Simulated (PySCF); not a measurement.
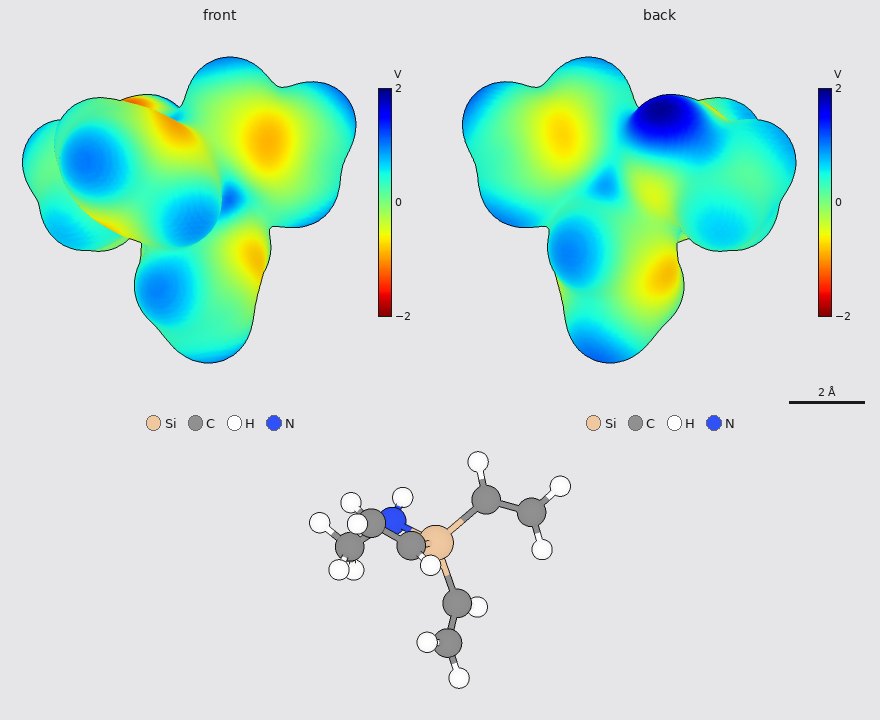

*C7H13NSi (Si(vinyl)3(NHMe)). The electrostatic potential painted on the density surface at 0.004 e/bohr³, seen from the front and from behind; the colour scale runs from red (negative) to blue (positive). The bare structure is drawn below in the same view.*

Geometry: PBE0-D3(BJ)/def2-SVP.

Level of theory: PBE0/pcSseg-1, SCF density, gas phase, non-relativistic in PySCF.

```xyz
22

Si   -0.1956    0.2510   -0.1455
C    -0.0486    0.5389    1.7010
C    -0.7847   -0.1335    2.5937
H     0.6385    1.3118    2.0713
H    -1.4932   -0.9050    2.2699
H    -0.7210    0.0552    3.6717
C     1.5263    0.2489   -0.8902
C     2.6587    0.1936   -0.1779
H     1.6159    0.2349   -1.9861
H     2.6486    0.1905    0.9184
H     3.6479    0.1450   -0.6480
C    -1.2253    1.5826   -0.9634
C    -0.7286    2.5229   -1.7756
H    -2.3017    1.6093   -0.7423
H     0.3379    2.5624   -2.0261
H    -1.3568    3.3014   -2.2240
N    -1.0503   -1.2398   -0.4036
C    -0.5151   -2.5436   -0.0922
H    -1.7335   -1.2446   -1.1525
H     0.0661   -3.0012   -0.9164
H     0.1624   -2.4712    0.7730
H    -1.3120   -3.2544    0.1879
```

> Where is the surface potential most negative and most positive?

The most negative region (about −1.2 V, or −28 kcal/mol for a unit charge) lies over N17, the most positive (about +1.8 V, or +42 kcal/mol for a unit charge) over H19. N17 is a likely acceptor of a hydrogen bond.

The PBE0/pcSseg-1 NMR shielding run behind this (22 atoms in its input) took 36 s on 2 threads of Intel Xeon at 2.6 GHz, with a peak memory of 2 GiB. The host was shared with other jobs, which can slow a run.
